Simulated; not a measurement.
Consider WSi2N4/WSi2N4 (MoSi2N4 type bilayer).

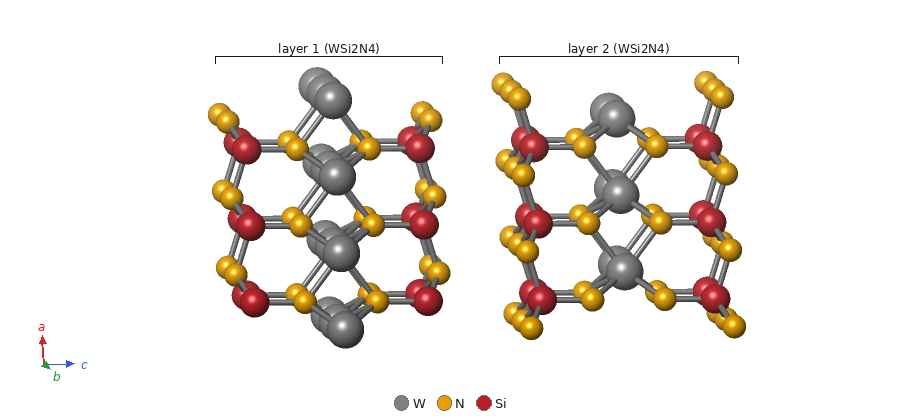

The structure (tungsten grey, nitrogen orange, silicon red). Bonds to atoms that aren't drawn are left out. 3×2×1 cells are drawn. Some periodic images of atoms are drawn too.

The cell holds 14 atoms: 2 W, 8 N and 4 Si. Cell: a = 2.883 Å, b = 2.883 Å, c = 56.900 Å, α = 90.0°, β = 90.0°, γ = 120.0°. It derives from N4Si2W1. Regions: layer 1 (WSi2N4), 7 atoms (1 W, 4 N and 2 Si); layer 2 (WSi2N4), 7 atoms (1 W, 4 N and 2 Si). Vacuum lies along c.

```xyz
14
Lattice="2.8826 0.0000 0.0000 -1.4413 2.4964 0.0000 0.0000 0.0000 56.9000" Properties=species:S:1:pos:R:3
W     0.0000    0.0000   23.5179
N     0.0000    1.6643   24.7595
N     0.0000    1.6643   22.2751
Si    0.0000    1.6643   26.4929
Si    0.0000    1.6643   20.5401
N     1.4413    0.8321   26.9967
N     1.4413    0.8321   20.0321
W     1.4413    0.8321   33.3821
N     0.0000    1.6643   34.6249
N     0.0000    1.6643   32.1405
Si    0.0000    1.6643   36.3599
Si    0.0000    1.6643   30.4071
N     0.0000    0.0000   36.8679
N     0.0000    0.0000   29.9033
```

The structure was relaxed with PBEsol-D3(BJ). At the settings of the band run the largest force is still 0.09 eV/Å. The runs that relaxed it are not among those shown. Spin-orbit coupling is left out unless a run names it.

Gaps computed with an electronic-structure code without a self-energy: PBEsol 1.88 eV and HSE06 2.63 eV.

Question: Estimate the G0W0@PBEsol gap with 9×9×1 mesh, 603 empty bands, screening to 75 eV, PAW set soft_1 files.

About 2.81 eV: on its mesh the run moves the gap from 2.00 eV by +0.81 eV. Among the scalar-relativistic levels given, HSE06 is nearest (−0.18 eV). Bands and cutoff are finite, so the gap is not at the basis limit. The miss can reach some tenths of an eV and take either sign; the mesh is an error of its own. The mesh in the plane is coarse for a sheet; gap and any exciton binding can still move on denser ones. The many-body steps are scalar-relativistic: spin-orbit coupling is not in them.

What the underlying runs cost (Si2WN4, 14 atoms, k-mesh 9×9×1, cutoff 420 eV), all on 1 × NVIDIA H100 80GB HBM3 (shared by up to 6 runs) with 3 threads of AMD EPYC 7R13 (Zen 3), shared host:

| run | level | empty bands | screening cutoff | frequencies | wall time |
| --- | --- | --- | --- | --- | --- |
| SCF and bands | PBEsol | – | – | – | 11 s |
| G0W0 | PBEsol | 603 | 75 eV | contour deformation | 1.8 min |
| SCF and bands | HSE06 | – | – | – | 74 s |

[Paths, hosts, dates, memory and timing lines, banners, echoed tables and standing remarks are left out of the program output.]

[Logs are printed without paths, hosts, clocks, repeated set-up lines and the standing remarks that a program may print on its own settings, such as how far it seeks lower states.]

[Runs of the session that timed out or met a known fault of the program may be left out.]

[Cells called generated may have been cut or substituted from an entry of the Crystallography Open Database or the Materials Project.]

[Hosts, paths, dates, database ids (printed as entryN), source tags and the programs' standing remarks are cut or masked in the printed files.]
